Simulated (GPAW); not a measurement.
Run report: C₂H₃P, excited-state calculation (part 1 of 2)

The run: excited-state calculation of C₂H₃P (ethynylphosphane). Method and program: TDDFT (OLYP)/dzp, RKS, scalar-relativistic datasets (GPAW 26.7.0).

The geometry was optimised with OLYP/lcao. Figures and captions count atoms from 1; the log counts them from 0 in places.

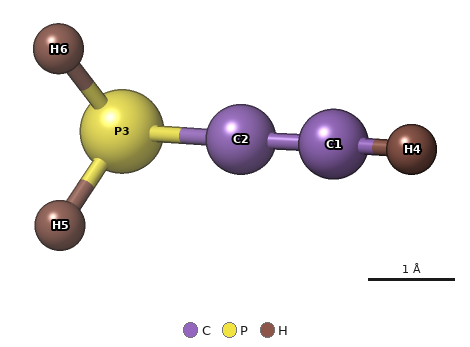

The input geometry (ball-and-stick view, seen at a tilt; atoms are numbered from 1 in the order of the input).

### Input (run.py)
```python
from ase.io import read
from ase.units import Hartree
from gpaw import GPAW, setup_paths
from gpaw.atom.configurations import parameters
from gpaw.atom.generator import Generator
from gpaw.lrtddft import LrTDDFT

# Atomic positions
mol = read('relaxed.xyz')

# PAW datasets for this functional
for symbol in ['C', 'H', 'P']:
    Generator(symbol, xcname='GGA_X_OPTX+GGA_C_LYP', scalarrel=True, nofiles=True, txt=None).run(**parameters[symbol])
setup_paths.insert(0, '.')

# Ground state
calc = GPAW(mode='lcao',
            basis='dzp',
            h=0.18,
            xc='GGA_X_OPTX+GGA_C_LYP',
            nbands='nao',
            maxiter=120,
            symmetry='off',
            legacy_gpaw=True,
            txt='-')
mol.calc = calc
mol.get_potential_energy()

# Linear-response TDDFT
lr = LrTDDFT(calc, xc='RPA', restrict={'jend': 13, 'istart': 5}, txt='lr.txt')
lr.diagonalize()
energies = [x.get_energy() * Hartree for x in lr][:8]
strengths = [x.get_oscillator_strength()[0] for x in lr][:8]
for n, (e, f) in enumerate(zip(energies, strengths), 1):
    print(f'{n:3d} {e:8.3f} eV  f = {f:.4f}')
```

### File relaxed.xyz
```
6
Lattice="14.399999999999999 0.0 0.0 0.0 12.959999999999999 0.0 0.0 0.0 12.24" Properties=species:S:1:pos:R:3:forces:R:3 energy=-29.271122435506022 pbc="F F F"
C        6.27701514       5.51591175       5.98456051       0.00044047      -0.00371277      -0.00640426
C        7.35435725       6.09748164       6.11565123       0.00293754      -0.00551553      -0.00092348
P        9.02531311       6.65024915       6.38993840      -0.00131329      -0.00388983       0.00313183
H        5.29321288       5.07682820       5.83629641      -0.00243614      -0.00169402       0.00865374
H        9.16225724       7.36895715       5.14705737      -0.00047579       0.00325587       0.00235119
H        8.68714942       7.84772378       7.11980316      -0.00155991      -0.00278818      -0.00557397
```

Launch command:
```bash
python3 -u run.py | tee run.out
```

### The program's output
```
___ ___ ___ _ _ _
 |   |   |_  | | | |
 | | | | | . | | | |
 |__ |  _|___|_____|  26.7.0
 |___|_|

units:  Angstrom and eV
cores:  1
OpenMP: False

Versions:
  Python: 3.12.14
  ASE:    3.29.0
  Numpy:  2.5.5
  Scipy:  1.18.1
  Libxc:  7.0.0

        _gpaw.cpython-312-x86_64-linux-gnu.so

Input parameters:
  basis: dzp
  h: 0.18
  maxiter: 120
  mode: lcao
  nbands: nao
  symmetry: off
  xc: GGA_X_OPTX+GGA_C_LYP

System changes: positions, numbers, cell, pbc, initial_charges, initial_magmoms

Initialize ...

species:
  C:
    name:    Carbon
    Z:       6.0
    valence: 4
    core:    2
    charge:  0.0  # [|e|]
    file:    C.GGA_X_OPTX+GGA_C_LYP
    compensation charges:
      type: gauss
      rc: 0.20  # [Å]
      lmax: 2
    cutoffs:
      filter: 1.14  # [Å]
      core: 1.14  # [Å]
    projectors
    | kind |    occ | energy [eV] | rcut [Å] |
    |------|--------|-------------|----------|
    |   2s |  2.000 |     -13.806 |    0.635 |
    |   2p |  2.000 |      -5.153 |    0.635 |
    |    s |        |      13.405 |    0.635 |
    |    p |        |      22.059 |    0.635 |
    |    d |        |       0.000 |    0.635 |

    LCAO basis set for C:
      Name: dzp
      File: C.dzp.basis.gz
      Number of radial functions: 5
      Number of spherical harmonics: 13
        l=0, rc=5.5469 Bohr: 2s-sz confined orbital
        l=1, rc=6.6719 Bohr: 2p-sz confined orbital
        l=0, rc=3.0312 Bohr: 2s-dz split-valence wave
        l=1, rc=3.7500 Bohr: 2p-dz split-valence wave
        l=2, rc=6.6719 Bohr: d-type Gaussian polarization
      Number of RI-basis functions 0

  P:
    name:    Phosphorus
    Z:       15.0
    valence: 5
    core:    10
    charge:  0.0  # [|e|]
    file:    P.GGA_X_OPTX+GGA_C_LYP
    compensation charges:
      type: gauss
      rc: 0.30  # [Å]
      lmax: 2
    cutoffs:
      filter: 1.69  # [Å]
      core: 1.81  # [Å]
    projectors
    | kind |    occ | energy [eV] | rcut [Å] |
    |------|--------|-------------|----------|
    |   3s |  2.000 |     -13.857 |    0.953 |
    |   3p |  3.000 |      -5.382 |    0.953 |
    |    s |        |      13.354 |    0.953 |
    |    p |        |      21.830 |    0.953 |
    |    d |        |       0.000 |    0.953 |

    LCAO basis set for P:
      Name: dzp
      File: P.dzp.basis.gz
      Number of radial functions: 5
      Number of spherical harmonics: 13
        l=0, rc=6.0938 Bohr: 3s-sz confined orbital
        l=1, rc=7.7031 Bohr: 3p-sz confined orbital
        l=0, rc=3.4375 Bohr: 3s-dz split-valence wave
        l=1, rc=4.4688 Bohr: 3p-dz split-valence wave
        l=2, rc=7.7031 Bohr: d-type Gaussian polarization
      Number of RI-basis functions 0

  H:
    name:    Hydrogen
    Z:       1.0
    valence: 1
    core:    0
    charge:  0.0  # [|e|]
    file:    H.GGA_X_OPTX+GGA_C_LYP
    compensation charges:
      type: gauss
      rc: 0.15  # [Å]
      lmax: 2
    cutoffs:
      filter: 0.85  # [Å]
      core: 0.53  # [Å]
    projectors
    | kind |    occ | energy [eV] | rcut [Å] |
    |------|--------|-------------|----------|
    |   1s |  1.000 |      -6.487 |    0.476 |
    |    s |        |      20.724 |    0.476 |
    |    p |        |       0.000 |    0.476 |

    LCAO basis set for H:
      Name: dzp
      File: H.dzp.basis.gz
      Number of radial functions: 3
      Number of spherical harmonics: 5
        l=0, rc=6.4219 Bohr: 1s-sz confined orbital
        l=0, rc=3.6094 Bohr: 1s-dz split-valence wave
        l=1, rc=6.4219 Bohr: p-type Gaussian polarization
      Number of RI-basis functions 0

Reference energy: -11403.227678  # eV

Spin-paired calculation

Convergence criteria:
 Maximum [total energy] change in last 3 cyles: 0.0005 eV / valence electron
 Maximum integral of absolute [dens]ity change: 0.0001 electrons / valence electron
 Maximum integral of absolute [eigenst]ate change: 4e-08 eV^2 / valence electron
 Maximum number of scf [iter]ations: 120
 (Square brackets indicate name in SCF output, whereas a 'c' in
 the SCF output indicates the quantity has converged.)

Symmetries present (total): 1

  ( 1  0  0)
  ( 0  1  0)
  ( 0  0  1)

1 k-point (Gamma)
1 k-point in the irreducible part of the Brillouin zone
       k-points in crystal coordinates                weights
   0:     0.00000000    0.00000000    0.00000000          1/1

Wave functions: LCAO
  Diagonalizer: Serial LAPACK
  Atomic Correction: dense with blas
  Data-type: float

Occupation numbers: # Zero width

Eigensolver
   LCAO using direct dense diagonalizer

Densities:
  Coarse grid: 80*72*68 grid
  Fine grid: 160*144*136 grid
  Total Charge: 0.000000

Density mixing:
  Method: separate
  Backend: msr1
  Linear mixing parameter: 0.05
  old densities: 10
  Width of damping distribution: 1.1
  Damping of long wavelength oscillations: 1  # (no daming)

Hamiltonian:
  XC and Coulomb potentials evaluated on a 160*144*136 grid
  Using the GGA_X_OPTX+GGA_C_LYP Exchange-Correlation functional
  Interpolation: tri-quintic (5. degree polynomial)
  Poisson solver: FastPoissonSolver using
    Stencil: 6*3+1=19 point O(h^6) finite-difference Laplacian
    FFT axes: []
    FST axes: [np.int64(2), np.int64(1), np.int64(0)]

XC parameters: GGA_X_OPTX+GGA_C_LYP with 2 nearest neighbor stencil

Memory estimate:
  Process memory now: 444.29 MiB
  Calculator: 199.48 MiB
    Density: 138.75 MiB
      Arrays: 75.99 MiB
      Localized functions: 5.42 MiB
      Mixer: 57.34 MiB
    Hamiltonian: 50.13 MiB
      Arrays: 49.70 MiB
      XC: 0.00 MiB
      Poisson: 0.00 MiB
      vbar: 0.42 MiB
    Wavefunctions: 10.61 MiB
      C [qnM]: 0.02 MiB
      S, T [2 x qmm]: 0.04 MiB
      P [aqMi]: 0.00 MiB
      BasisFunctions: 10.54 MiB
      Eigensolver: 0.00 MiB

Total number of cores used: 1

Number of atoms: 6
Number of atomic orbitals: 54
Number of bands in calculation: 54
Number of valence electrons: 16
Bands to converge: occupied

... initialized

Initializing position-dependent things.

Density initialized from atomic densities
         .----------------------------------.
        /|                                  |
       / |                                  |
      /  |                                  |
     /   |                                  |
    /    |                                  |
   /     |                                  |
  /      |                                  |
 *       |                                  |
 |       |                 H                |
 |       |                                  |
 |       |                 P                |
 |       |          C  C    H               |
 |       |       H                          |
 |       |                                  |
 |       .----------------------------------.
 |      /                                  /
 |     /                                  /
 |    /                                  /
 |   /                                  /
 |  /                                  /
 | /                                  /
 |/                                  /
 *----------------------------------*

Atomic positions and initial magnetic moments

Positions:
   0 C      6.277015    5.515912    5.984561    ( 0.0000,  0.0000,  0.0000)
   1 C      7.354357    6.097482    6.115651    ( 0.0000,  0.0000,  0.0000)
   2 P      9.025313    6.650249    6.389938    ( 0.0000,  0.0000,  0.0000)
   3 H      5.293213    5.076828    5.836296    ( 0.0000,  0.0000,  0.0000)
   4 H      9.162257    7.368957    5.147057    ( 0.0000,  0.0000,  0.0000)
   5 H      8.687149    7.847724    7.119803    ( 0.0000,  0.0000,  0.0000)

Unit cell:
           periodic     x           y           z      points  spacing
  1. axis:    no    14.400000    0.000000    0.000000    80     0.1800
  2. axis:    no     0.000000   12.960000    0.000000    72     0.1800
  3. axis:    no     0.000000    0.000000   12.240000    68     0.1800

  Lengths:  14.400000  12.960000  12.240000
  Angles:   90.000000  90.000000  90.000000

Effective grid spacing dv^(1/3) = 0.1800

iter:   1 00:00:07   -30.693345        c
iter:   2 00:00:09   -30.403108        c -0.75
iter:   3 00:00:10   -29.134053        c -0.78
iter:   4 00:00:12   -29.122023        c -1.43
iter:   5 00:00:14   -29.112993        c -1.80
iter:   6 00:00:15   -29.111290        c -2.14
iter:   7 00:00:17   -29.111053c       c -2.61
iter:   8 00:00:19   -29.111034c       c -3.21
iter:   9 00:00:21   -29.111033c       c -3.89
iter:  10 00:00:23   -29.111033c       c -4.43c

Converged after 10 iterations.

Dipole moment: (-0.015422, 0.092675, -0.028357) |e|*Ang

Energy contributions relative to reference atoms: (reference = -11403.227678)

Kinetic:        +25.596126
Potential:      -28.665674
External:        +0.000000
XC:             -26.149387
Entropy (-ST):   +0.000000
Local:           +0.107901
SIC:             +0.000000
--------------------------
Free energy:    -29.111033
Extrapolated:   -29.111033

 Band  Eigenvalues  Occupancy
    0    -18.59440    2.00000
    1    -16.27714    2.00000
    2    -12.85897    2.00000
    3    -10.33222    2.00000
    4     -9.60178    2.00000
    5     -7.59412    2.00000
    6     -6.55286    2.00000
    7     -5.83605    2.00000
    8     -0.72716    0.00000
    9     -0.31262    0.00000
   10      0.92198    0.00000
   11      1.34520    0.00000
   12      1.50635    0.00000
   13      2.69835    0.00000
   14      6.57677    0.00000
   15      7.68716    0.00000
   16      8.01478    0.00000
   17      8.55380    0.00000
   18      8.91211    0.00000
   19      9.53242    0.00000
   20      9.62423    0.00000
   21     11.00442    0.00000
   22     11.35375    0.00000
   23     12.06711    0.00000
   24     12.17036    0.00000
   25     14.78431    0.00000
   26     14.87318    0.00000
   27     16.11823    0.00000
   28     17.92430    0.00000
   29     19.08124    0.00000
   30     20.24474    0.00000
   31     21.47773    0.00000
   32     22.52038    0.00000
   33     22.77486    0.00000
   34     23.94045    0.00000
   35     24.63880    0.00000
   36     25.27886    0.00000
   37     25.90214    0.00000
   38     26.46942    0.00000
   39     27.97990    0.00000
   40     29.16986    0.00000
   41     31.49729    0.00000
   42     32.72673    0.00000
   43     32.81955    0.00000
   44     35.87262    0.00000
   45     36.30553    0.00000
   46     41.06284    0.00000
   47     41.80691    0.00000
   48     42.69563    0.00000
```

Time and hardware: the GPAW run behind this (6 atoms in its input) took 66 s on one thread of Intel Xeon Platinum 8259CL (Skylake/Cascade Lake). The host was shared with other jobs.
